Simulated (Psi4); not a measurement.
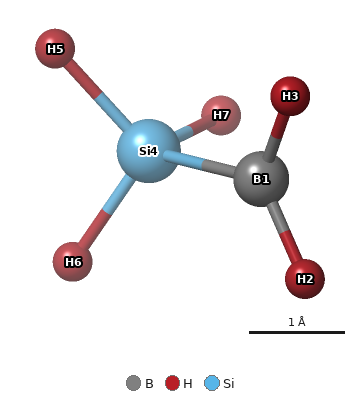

The structure as given in the input (ball-and-stick view, seen at a tilt; atoms are numbered from 1 in the order of the input).

**Property calculation, with input and output: BSiH$_{5}$**

BSiH$_{5}$ (BH2(SiH3)), SMILES [H]B([H])[SiH3], computed with CASSCF/6-31G*, RHF (Psi4 1.11).

The run did not end well. The geometry comes from this level: GFN2-xTB.

### The input (bh5si.dat)
```
memory 1600 MB

molecule mol {
  B      0.595540     1.038560     0.005960
  H      1.765140     1.076930     0.027400
  H      0.039220     2.066980    -0.048000
  Si    -0.377680    -0.657970     0.018400
  H     -1.713750    -0.605710     0.632990
  H      0.300530    -1.764180     0.713070
  H     -0.608990    -1.154610    -1.349820
  symmetry c1
}

set {
  basis               6-31G*
  puream              true
  scf_type            df
  restricted_docc     [7]
  active              [10]
  mcscf_type          df
  mcscf_maxiter       80
  mcscf_r_convergence 0.0001
  mcscf_e_convergence 1e-06
  nat_orbs            true
}

energy_value, wavefunction = energy('casscf', return_wfn=True)
oeprop(wavefunction, 'DIPOLE', 'QUADRUPOLE', 'MULLIKEN_CHARGES', 'LOWDIN_CHARGES')
print_variables()
```

Machine: 1 thread of Intel Xeon @ 2.90GHz (Ice Lake), 64 GiB of memory available, shared host.

Launched with:
```bash
psi4 -i bh5si.dat -o bh5si.out -n 1
```

### Log
```
Psi4 1.11 release

   => Loading Basis Set <=

    Name: 6-31G*
    Role: ORBITAL
    Keyword: BASIS

         ---------------------------------------------------------
                                   SCF
                              RHF Reference
                        1 Threads,   1525 MiB Core
         ---------------------------------------------------------

  ==> Geometry <==

    Molecular point group: c1
    Full point group: C1

    Geometry (in Angstrom), charge = 0, multiplicity = 1:

       Center              X                  Y                   Z               Mass
    ------------   -----------------  -----------------  -----------------  -----------------
         B            0.691607331775     1.205684648121    -0.006665457863    11.009305360000
         H            1.861207331775     1.244054648121     0.014774542137     1.007825032230
         H            0.135287331775     2.234104648121    -0.060625457863     1.007825032230
         SI          -0.281612668225    -0.490845351879     0.005774542137    27.976926534650
         H           -1.617682668225    -0.438585351879     0.620364542137     1.007825032230
         H            0.396597331775    -1.597055351879     0.700444542137     1.007825032230
         H           -0.512922668225    -0.987485351879    -1.362445457863     1.007825032230

  Running in c1 symmetry.

  Rotational constants: A =      2.25532  B =      0.37317  C =      0.35759 [cm^-1]
  Rotational constants: A =  67612.79531  B =  11187.48692  C =  10720.17755 [MHz]
  Nuclear repulsion =   48.520134215931222

  Charge       = 0
  Multiplicity = 1
  Electrons    = 24
  Nalpha       = 12
  Nbeta        = 12

  ==> Algorithm <==

  SCF Algorithm Type is DF.
  DIIS enabled.
  MOM disabled.
  Fractional occupation disabled.
  Guess Type is SAD.
  Energy threshold   = 1.00e-08
  Density threshold  = 1.00e-08
  Integral threshold = 1.00e-12

  ==> Primary Basis <==

  Basis Set: 6-31G*
    Blend: 6-31G*
    Number of shells: 24
    Number of basis functions: 42
    Number of Cartesian functions: 44
    Spherical Harmonics?: true
    Max angular momentum: 2

   => Loading Basis Set <=

    Name: (6-31G* AUX)
    Role: JKFIT
    Keyword: DF_BASIS_SCF

  ==> Integral Setup <==

  DFHelper Memory: AOs need 0.005 GiB; user supplied 1.118 GiB.
  SCF_SUBTYPE=INCORE selected. In-core MEM_DF algorithm will be used.
  Using in-core AOs.

  ==> MemDFJK: Density-Fitted J/K Matrices <==

    J tasked:                   Yes
    K tasked:                   Yes
    wK tasked:                   No
    Memory [MiB]:              1144
    Algorithm:                 Core
    Schwarz Cutoff:           1E-12
    Mask sparsity (%):       0.0000
    Fitting Condition:        1E-10

   => Auxiliary Basis Set <=

  Basis Set: (6-31G* AUX)
    Blend: CC-PVDZ-JKFIT
    Number of shells: 105
    Number of basis functions: 297
    Number of Cartesian functions: 336
    Spherical Harmonics?: true
    Max angular momentum: 3

  Minimum eigenvalue in the overlap matrix is 1.2237701079E-02.
  Reciprocal condition number of the overlap matrix is 2.9290261597E-03.
    Using symmetric orthogonalization.

  ==> Pre-Iterations <==

  SCF Guess: Superposition of Atomic Densities via on-the-fly atomic UHF (no occupation information).

   -------------------------
    Irrep   Nso     Nmo
   -------------------------
     A         42      42
   -------------------------
    Total      42      42
   -------------------------

  ==> Iterations <==

                           Total Energy        Delta E     RMS |[F,P]|

   @DF-RHF iter SAD:  -315.62443861406490   -3.15624e+02   0.00000e+00
   @DF-RHF iter   1:  -316.42923363735758   -8.04795e-01   3.12961e-03 DIIS/ADIIS
   @DF-RHF iter   2:  -316.45420550342055   -2.49719e-02   1.00712e-03 DIIS/ADIIS
   @DF-RHF iter   3:  -316.45733460709590   -3.12910e-03   2.74989e-04 DIIS/ADIIS
   @DF-RHF iter   4:  -316.45762457155297   -2.89964e-04   5.29030e-05 DIIS
   @DF-RHF iter   5:  -316.45763504218530   -1.04706e-05   9.97387e-06 DIIS
   @DF-RHF iter   6:  -316.45763536013391   -3.17949e-07   1.94580e-06 DIIS
   @DF-RHF iter   7:  -316.45763537123122   -1.10973e-08   3.39840e-07 DIIS
   @DF-RHF iter   8:  -316.45763537165465   -4.23427e-10   1.16271e-07 DIIS
   @DF-RHF iter   9:  -316.45763537173252   -7.78755e-11   4.64411e-08 DIIS
   @DF-RHF iter  10:  -316.45763537174861   -1.60867e-11   1.07355e-08 DIIS
   @DF-RHF iter  11:  -316.45763537174912   -5.11591e-13   1.46040e-09 DIIS
  Energy and wave function converged.

  ==> Post-Iterations <==

    Orbital Energies [Eh]
    ---------------------

    Doubly Occupied:

       1A    -68.732360     2A     -7.605648     3A     -6.101962
       4A     -4.207330     5A     -4.206991     6A     -4.206400
       7A     -0.756566     8A     -0.660478     9A     -0.519061
      10A     -0.475844    11A     -0.460485    12A     -0.431434

    Virtual:

      13A      0.052861    14A      0.177441    15A      0.181220
      16A      0.221277    17A      0.296411    18A      0.302614
      19A      0.327011    20A      0.365305    21A      0.398931
      22A      0.447379    23A      0.469348    24A      0.571222
      25A      0.610018    26A      0.680570    27A      0.805989
      28A      0.876535    29A      0.876819    30A      0.891023
      31A      0.934178    32A      1.082470    33A      1.181195
      34A      1.187764    35A      1.328623    36A      1.444461
      37A      1.451800    38A      1.527049    39A      1.642917
      40A      1.905718    41A      2.026796    42A      2.149819

    Final Occupation by Irrep:
              A
    DOCC [    12 ]
    NA   [    12 ]
    NB   [    12 ]

  @DF-RHF Final Energy:  -316.45763537174912

   => Energetics <=

    Nuclear Repulsion Energy =             48.5201342159312219
    One-Electron Energy =                -533.2264205968413080
    Two-Electron Energy =                 168.2486510091609659
    Total Energy =                       -316.4576353717491202

Computation Completed

Properties will be evaluated at   0.000000,   0.000000,   0.000000 [a0]

Properties computed using the SCF density matrix

 Multipole Moments:

 ------------------------------------------------------------------------------------
     Multipole            Electronic (a.u.)      Nuclear  (a.u.)        Total (a.u.)
 ------------------------------------------------------------------------------------

 L = 1.  Multiply by 2.5417464519 to convert [e a0] to [Debye]
 Dipole X            :          0.5840870           -0.4196213            0.1644657
 Dipole Y            :          1.0197530           -0.7339289            0.2858241
 Dipole Z            :          0.0816584           -0.0755342            0.0061242
 Magnitude           :                                                    0.3298210

 ------------------------------------------------------------------------------------

	total time  =          1 seconds =       0.02 minutes
  Constructing Basis Sets for MCSCF...

   => Loading Basis Set <=

    Name: (6-31G* AUX)
    Role: JKFIT
    Keyword: DF_BASIS_SCF

         ---------------------------------------------------------
                Multi-Configurational Self-Consistent Field
                            (a 'D E T C I' module)

         ---------------------------------------------------------

   ==> Parameters <==

    EX LEVEL       =       10      H0 BLOCKSIZE  =     1000
    VAL EX LEVEL   =        0      H0 GUESS SIZE =     1000
    H0COUPLINGSIZE =        0      H0 COUPLING   =       NO
    MAXITER        =       12      NUM PRINT     =       20
    NUM ROOTS      =        1      ICORE         =        1
    PRINT LVL      =        1      FCI           =      YES
    R CONV         = 1.00e-07      MIXED         =      YES
    E CONV         = 1.00e-06      MIXED4        =      YES
    R4S            =       NO      REPL OTF      =       NO
    DIAG METHOD    =      SEM      FOLLOW ROOT   =        0
    PRECONDITIONER = DAVIDSON      UPDATE        = DAVIDSON
    S              =   0.0000      Ms0           =      YES
    GUESS VECTOR   =  H0BLOCK      OPENTYPE      =     NONE
    COLLAPSE SIZE  =        1      HD AVG        = EVANGELISTI
    MAX NUM VECS   =       13      REF SYM       =     AUTO
    IOPEN        =       NO

    EX ALLOW       =  1  1  1  1  1  1  1  1  1  1
    STATE AVERAGE  =  0(1.00)

   ==> CI Orbital and Space information <==

   ------------------------------------
               Space    Total     A
   ------------------------------------
                 Nso       42    42
                 Nmo       42    42
               Ndocc       12    12
               Nsocc        0     0
   ------------------------------------
               MCSCF Spaces
   ------------------------------------
         Frozen DOCC        0     0
     Restricted DOCC        7     7
              Active       10    10
     Restricted UOCC       25    25
         Frozen UOCC        0     0
   ------------------------------------

   ==> Setting up CI strings <==

    There are 252 alpha and 252 beta strings
    The CI space requires 63504 (6.35E+04) determinants and 1 blocks

   ==> Setting up DF-MCSCF integrals <==

  DFHelper Memory: AOs need 0.005 GiB; user supplied 1.192 GiB.
  SCF_SUBTYPE=INCORE selected. In-core MEM_DF algorithm will be used.
  Using in-core AOs.

  ==> MemDFJK: Density-Fitted J/K Matrices <==

    J tasked:                   Yes
    K tasked:                   Yes
    wK tasked:                   No
    Memory [MiB]:              1220
    Algorithm:                 Core
    Schwarz Cutoff:           1E-12
    Mask sparsity (%):       0.0000
    Fitting Condition:        1E-10

   => Auxiliary Basis Set <=

  Basis Set: (6-31G* AUX)
    Blend: CC-PVDZ-JKFIT
    Number of shells: 105
    Number of basis functions: 297
    Number of Cartesian functions: 336
    Spherical Harmonics?: true
    Max angular momentum: 3

  DFHelper Memory: AOs need 0.005 GiB; user supplied 1.192 GiB.
  SCF_SUBTYPE=INCORE selected. In-core MEM_DF algorithm will be used.
  Using in-core AOs.

   ==> Starting DF-MCSCF iterations <==

           Iter         Total Energy       Delta E   Orb RMS    CI RMS  NCI NORB
   @DF-MCSCF  1:   -316.471091383601   -1.3456e-02  1.20e-03  2.64e-07    9    1  Initial CI
   @DF-MCSCF  2:   -316.490155367933   -1.9064e-02  2.30e-03  1.13e-06   10    1  TS
   @DF-MCSCF  3:   -316.494821355381   -4.6660e-03  1.20e-03  1.10e-06    9    1  TS
   @DF-MCSCF  4:   -316.497333566194   -2.5122e-03  7.71e-04  8.17e-07    9    1  TS, DIIS
   @DF-MCSCF  5:   -316.498991517316   -1.6580e-03  5.47e-04  5.83e-07    9    1  TS, DIIS
   @DF-MCSCF  6:   -316.501570353483   -2.5788e-03  6.90e-04  2.55e-07   10    1  TS, DIIS
   @DF-MCSCF  7:   -316.501813385320   -2.4303e-04  6.72e-04  4.89e-07    8    1  TS, DIIS
   @DF-MCSCF  8:   -316.500378832979    1.4346e-03  4.93e-04  6.26e-07    9    1  TS, DIIS
   @DF-MCSCF  9:   -316.500095974083    2.8286e-04  3.45e-04  3.68e-07    9    1  TS, DIIS
   @DF-MCSCF 10:   -316.500647878222   -5.5190e-04  3.14e-04  2.39e-07    9    1  TS, DIIS
   @DF-MCSCF 11:   -316.500900466605   -2.5259e-04  2.43e-04  2.05e-07    9    1  TS, DIIS
   @DF-MCSCF 12:   -316.501248895948   -3.4843e-04  2.23e-04  2.05e-07    9    1  TS, DIIS
   @DF-MCSCF 13:   -316.501424822622   -1.7593e-04  2.44e-04  1.35e-07    9    1  TS, DIIS
   @DF-MCSCF 14:   -316.501343822456    8.1000e-05  2.23e-04  1.98e-07    8    1  TS, DIIS
   @DF-MCSCF 15:   -316.501259327067    8.4495e-05  1.62e-04  1.73e-07    9    1  TS, DIIS
   @DF-MCSCF 16:   -316.501493630877   -2.3430e-04  1.78e-04  4.64e-08   10    1  TS, DIIS
   @DF-MCSCF 17:   -316.501582473963   -8.8843e-05  1.92e-04  7.72e-08    9    1  TS, DIIS
   @DF-MCSCF 18:   -316.501495912801    8.6561e-05  1.71e-04  1.17e-07    9    1  TS, DIIS
   @DF-MCSCF 19:   -316.501547673326   -5.1761e-05  1.66e-04  1.55e-07    8    1  TS, DIIS
   @DF-MCSCF 20:   -316.501824091091   -2.7642e-04  1.65e-04  1.66e-07    9    1  TS, DIIS
   @DF-MCSCF 21:   -316.502033911180   -2.0982e-04  1.74e-04  1.03e-07    9    1  TS, DIIS
   @DF-MCSCF 22:   -316.501960033969    7.3877e-05  1.73e-04  1.02e-07    8    1  TS, DIIS
   @DF-MCSCF 23:   -316.502046562029   -8.6528e-05  1.79e-04  1.01e-07    8    1  TS, DIIS
   @DF-MCSCF 24:   -316.502032495019    1.4067e-05  1.78e-04  1.16e-07    8    1  TS, DIIS
   @DF-MCSCF 25:   -316.502019477536    1.3017e-05  1.74e-04  1.37e-07    8    1  TS, DIIS
   @DF-MCSCF 26:   -316.501946801533    7.2676e-05  1.69e-04  1.14e-07    8    1  TS, DIIS
   @DF-MCSCF 27:   -316.501934851585    1.1950e-05  1.68e-04  1.02e-07    7    1  TS, DIIS
   @DF-MCSCF 28:   -316.501913005470    2.1846e-05  1.65e-04  6.17e-08    9    1  TS, DIIS
   @DF-MCSCF 29:   -316.501858201607    5.4804e-05  1.67e-04  7.72e-08    9    1  TS, DIIS
   @DF-MCSCF 30:   -316.501857381204    8.2040e-07  1.67e-04  9.72e-08    8    1  TS, DIIS
   @DF-MCSCF 31:   -316.501797818567    5.9563e-05  1.66e-04  1.27e-07    8    1  TS, DIIS
   @DF-MCSCF 32:   -316.501573363525    2.2446e-04  1.54e-04  1.32e-07    9    1  TS, DIIS
   @DF-MCSCF 33:   -316.501360595587    2.1277e-04  1.45e-04  7.62e-08   10    1  TS, DIIS
   @DF-MCSCF 34:   -316.501319652057    4.0944e-05  1.37e-04  7.02e-08    9    1  TS, DIIS
   @DF-MCSCF 35:   -316.501450534824   -1.3088e-04  1.33e-04  9.40e-08    9    1  TS, DIIS
   @DF-MCSCF 36:   -316.501547244772   -9.6710e-05  1.49e-04  9.27e-08    9    1  TS, DIIS
   @DF-MCSCF 37:   -316.501376688767    1.7056e-04  1.29e-04  7.20e-08   10    1  TS, DIIS
   @DF-MCSCF 38:   -316.501430038736   -5.3350e-05  1.33e-04  4.86e-08    9    1  TS, DIIS
   @DF-MCSCF 39:   -316.501482603333   -5.2565e-05  1.38e-04  1.31e-07    8    1  TS, DIIS
   @DF-MCSCF 40:   -316.501412179624    7.0424e-05  1.27e-04  9.05e-08    9    1  TS, DIIS
   @DF-MCSCF 41:   -316.501433409229   -2.1230e-05  1.27e-04  3.70e-08    9    1  TS, DIIS
   @DF-MCSCF 42:   -316.501474266670   -4.0857e-05  1.29e-04  4.90e-08    9    1  TS, DIIS
   @DF-MCSCF 43:   -316.501627259433   -1.5299e-04  1.46e-04  8.63e-08    9    1  TS, DIIS
   @DF-MCSCF 44:   -316.501286691971    3.4057e-04  1.13e-04  7.88e-08   10    1  TS, DIIS
   @DF-MCSCF 45:   -316.501267628374    1.9064e-05  1.16e-04  6.98e-08    9    1  TS, DIIS
   @DF-MCSCF 46:   -316.501219606148    4.8022e-05  1.24e-04  8.99e-08    9    1  TS, DIIS
   @DF-MCSCF 47:   -316.501332935479   -1.1333e-04  1.16e-04  4.44e-08   10    1  TS, DIIS
   @DF-MCSCF 48:   -316.501356185259   -2.3250e-05  1.17e-04  9.19e-08    8    1  TS, DIIS
   @DF-MCSCF 49:   -316.501322825714    3.3360e-05  1.12e-04  1.05e-07    8    1  TS, DIIS
   @DF-MCSCF 50:   -316.501210034311    1.1279e-04  1.10e-04  9.98e-08    9    1  TS, DIIS
   @DF-MCSCF 51:   -316.501233402774   -2.3368e-05  1.09e-04  7.23e-08    8    1  TS, DIIS
   @DF-MCSCF 52:   -316.501504767198   -2.7136e-04  1.30e-04  5.14e-08   10    1  TS, DIIS
   @DF-MCSCF 53:   -316.501335471278    1.6930e-04  1.14e-04  1.11e-07    9    1  TS, DIIS
   @DF-MCSCF 54:   -316.501347543551   -1.2072e-05  1.19e-04  7.79e-08    8    1  TS, DIIS
   @DF-MCSCF 55:   -316.501099460090    2.4808e-04  1.09e-04  7.10e-08   10    1  TS, DIIS
   @DF-MCSCF 56:   -316.501098807851    6.5224e-07  1.13e-04  3.15e-08    9    1  TS, DIIS
   @DF-MCSCF 57:   -316.501135075550   -3.6268e-05  1.03e-04  7.62e-08    9    1  TS, DIIS
   @DF-MCSCF 58:   -316.501144983798   -9.9082e-06  1.03e-04  4.62e-08    8    1  TS, DIIS
   @DF-MCSCF 59:   -316.501073312461    7.1671e-05  9.93e-05  7.88e-08    9    1  TS, DIIS
   @DF-MCSCF 60:   -316.501055174595    1.8138e-05  9.79e-05  3.27e-08    9    1  TS, DIIS
   @DF-MCSCF 61:   -316.501349671712   -2.9450e-04  1.14e-04  7.07e-08   10    1  TS, DIIS
   @DF-MCSCF 62:   -316.501469840035   -1.2017e-04  1.31e-04  8.93e-08    9    1  TS, DIIS
   @DF-MCSCF 63:   -316.501129994811    3.3985e-04  8.82e-05  1.18e-07   10    1  TS, DIIS
   @DF-MCSCF 64:   -316.500978382366    1.5161e-04  7.97e-05  5.92e-08   10    1  TS, DIIS
   @DF-MCSCF 65:   -316.500975535613    2.8468e-06  7.77e-05  4.85e-08    8    1  TS, DIIS
   @DF-MCSCF 66:   -316.501031100182   -5.5565e-05  7.70e-05  3.29e-08   10    1  TS, DIIS
   @DF-MCSCF 67:   -316.501062908852   -3.1809e-05  8.25e-05  4.65e-08    9    1  TS, DIIS
   @DF-MCSCF 68:   -316.501013904752    4.9004e-05  7.72e-05  5.83e-08    9    1  TS, DIIS
   @DF-MCSCF 69:   -316.501026214524   -1.2310e-05  7.56e-05  7.41e-08    8    1  TS, DIIS
   @DF-MCSCF 70:   -316.501040681308   -1.4467e-05  7.02e-05  7.29e-08    9    1  TS, DIIS
   @DF-MCSCF 71:   -316.501105580484   -6.4899e-05  7.87e-05  6.90e-08    9    1  TS, DIIS
   @DF-MCSCF 72:   -316.501038658645    6.6922e-05  7.34e-05  3.23e-08   10    1  TS, DIIS
   @DF-MCSCF 73:   -316.501052650042   -1.3991e-05  7.26e-05  6.35e-08    8    1  TS, DIIS
   @DF-MCSCF 74:   -316.501048123037    4.5270e-06  7.02e-05  3.50e-08    9    1  TS, DIIS
   @DF-MCSCF 75:   -316.501057056119   -8.9331e-06  7.24e-05  4.44e-08    8    1  TS, DIIS
   @DF-MCSCF 76:   -316.501022179803    3.4876e-05  6.75e-05  2.53e-08   10    1  TS, DIIS
   @DF-MCSCF 77:   -316.501021120857    1.0589e-06  6.86e-05  6.26e-08    7    1  TS, DIIS
   @DF-MCSCF 78:   -316.501011784253    9.3366e-06  6.94e-05  4.15e-08    8    1  TS, DIIS
   @DF-MCSCF 79:   -316.500976821553    3.4963e-05  6.07e-05  2.83e-08   10    1  TS, DIIS
   @DF-MCSCF 80:   -316.501058419115   -8.1598e-05  6.78e-05  3.66e-08   10    1  TS, DIIS
   @DF-MCSCF Final Energy: -316.501058419114997

psi4.driver.p4util.exceptions.PsiException: MCSCF: Iterations did not converge!

Printing out the relevant lines from the Psithon --> Python processed input file:
    core.set_global_option("MCSCF_TYPE", "df")
    core.set_global_option("MCSCF_MAXITER", 80)
    core.set_global_option("MCSCF_R_CONVERGENCE", 0.0001)
    core.set_global_option("MCSCF_E_CONVERGENCE", 1e-06)
    core.set_global_option("NAT_ORBS", "true")
--> energy_value, wavefunction = energy('casscf', return_wfn=True)
    oeprop(wavefunction, 'DIPOLE', 'QUADRUPOLE', 'MULLIKEN_CHARGES', 'LOWDIN_CHARGES')
    print_variables()

!--------------------------------------!
!                                      !
!  MCSCF: Iterations did not converge! !
!                                      !
!--------------------------------------!

    Psi4 run time: 0:01:11.22
```

### Outcome

| quantity | value |
| --- | --- |
| outcome | not converged |
| wall time | 72 s |
| peak memory | 0.23 GiB |

### What went wrong

The run did not converge: “MCSCF: Iterations did not converge!” Its last values are not results. The record of the run, not the program, notes: active space taken by orbital order; may be a local solution.
